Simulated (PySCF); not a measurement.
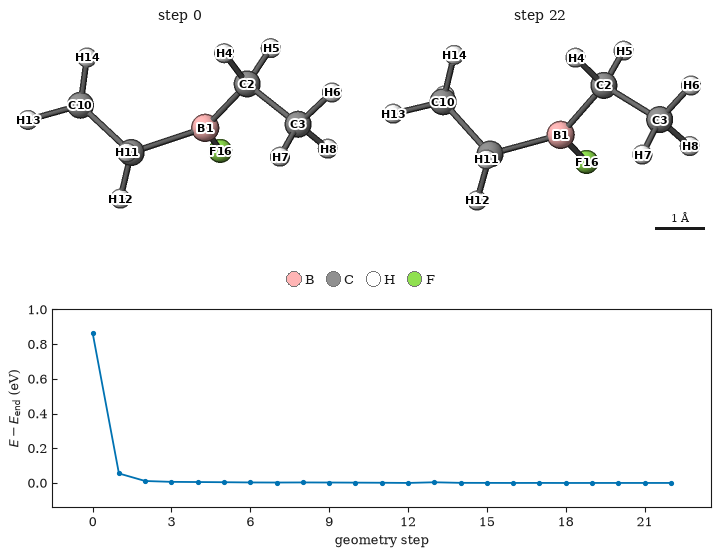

First and last geometry of a relaxation of C4H10BF, with the history of the run. A ball-and-stick model, seen from a free direction.

The start comes from GFN2-xTB. Its atoms were then displaced at random by about 0.03 Å.

Level of theory: PySCF, PBE0-D3(BJ)/def2-SVP geometry optimisation, gas phase. 

Q: What do the curves and the structures tell?

A: It converged. After 22 geometry steps the energy has fallen by 0.865 eV. The largest move after the best rigid fit is that of the F atom, 0.27 Å. Largest moves by element: F 0.27 Å, H 0.23 Å, B 0.18 Å, C 0.11 Å. Some distances before and after: B–C 1.703 → 1.570 Å, B–F 1.258 → 1.339 Å, C–H 1.036 → 1.101 Å, B–C 1.510 → 1.572 Å. Among the angles between lasting bonds that change: C–B–F 124.9° → 116.5°, B–C–H 119.4° → 111.2°, C–B–F 112.3° → 117.9°.

```
step  E − E(0), eV
   0        0.0000
   1       -0.8100
   2       -0.8536
   3       -0.8585
   4       -0.8596
   5       -0.8606
   6       -0.8619
   7       -0.8624
   8       -0.8619
   9       -0.8623
  10       -0.8630
  11       -0.8637
  12       -0.8647
  13       -0.8609
  14       -0.8642
  15       -0.8645
  16       -0.8648
  17       -0.8646
  18       -0.8649
  19       -0.8648
  20       -0.8648
  21       -0.8648
  22       -0.8648
```

Cost: the PBE0-D3(BJ)/def2-SVP geometry optimisation behind this (16 atoms in its input) took 3.6 min on one thread of Arm Neoverse N1, with a peak memory of 0.54 GiB. The host was shared with other jobs.
